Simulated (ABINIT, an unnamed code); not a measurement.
Consider MgTlBr3, space group Pm-3m.

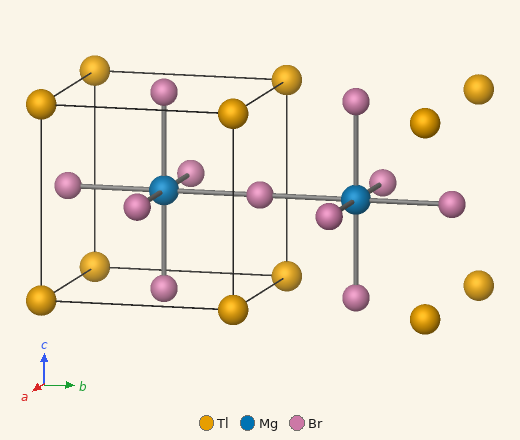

The structure (thallium orange, magnesium blue, bromine pink). 1×2×1 cells are drawn. Some periodic images of atoms are drawn too.

```
Tl Mg Br
1.0
     5.13115    0.00000    0.00000
     0.00000    5.13115    0.00000
     0.00000    0.00000    5.13115
Tl Mg Br
1 1 3
Direct
  0.00000 0.00000 0.00000
  0.50000 0.50000 0.50000
  0.50000 0.50000 0.00000
  0.50000 0.00000 0.50000
  0.00000 0.50000 0.50000
```

Computed with the unnamed code: DFT LDA, scalar-relativistic, plane waves, PseudoDojo norm-conserving pseudopotentials. Run with cutoff 1142.88 eV, 4×4×4 k-mesh, fixed occupations.

The structure was built from a prototype and need not be the compound's stable phase.

Q: Predict the Born charge (rows field, columns displacement).

Neutrality makes the Born charges add up to zero. The most electronegative element, Br, alone carries negative charge. Symmetry leaves 3 kinds of site among the 5 atoms, and equivalent atoms share their principal values. Mean Born charge (rows field, columns displacement): Tl1 2.04, Mg2 2.37, Br3 -1.47 e.

Born charge (rows field, columns displacement) (e), principal values of the symmetric part by kind of site:

```tsv
atom	atoms with these values	low	middle	high	mean
Tl1	1	2.04	2.04	2.04	2.04
Mg2	1	2.37	2.37	2.37	2.37
Br3	3	-1.99	-1.21	-1.21	-1.47
```

In full for Br3:

```
-1.21  0.00  0.00
 0.00 -1.21  0.00
 0.00  0.00 -1.99
```

Cost of the run (unnamed code, DFPT phonons and Raman tensors, LDA, MgTlBr3, 5 atoms, k-mesh 4×4×4, cutoff 1142.9 eV): 4.9 min of wall time on 4 threads of Intel Xeon 6975P-C (Granite Rapids), shared host.

[Host names and launcher messages were left out of these logs when they were recorded.]

[Logs are printed without paths, hosts, clocks, repeated set-up lines and the standing remarks that a program may print on its own settings, such as how far it seeks lower states.]

[Hosts, paths, dates, database ids (printed as entryN), source tags and the programs' standing remarks are cut or masked in the printed files.]
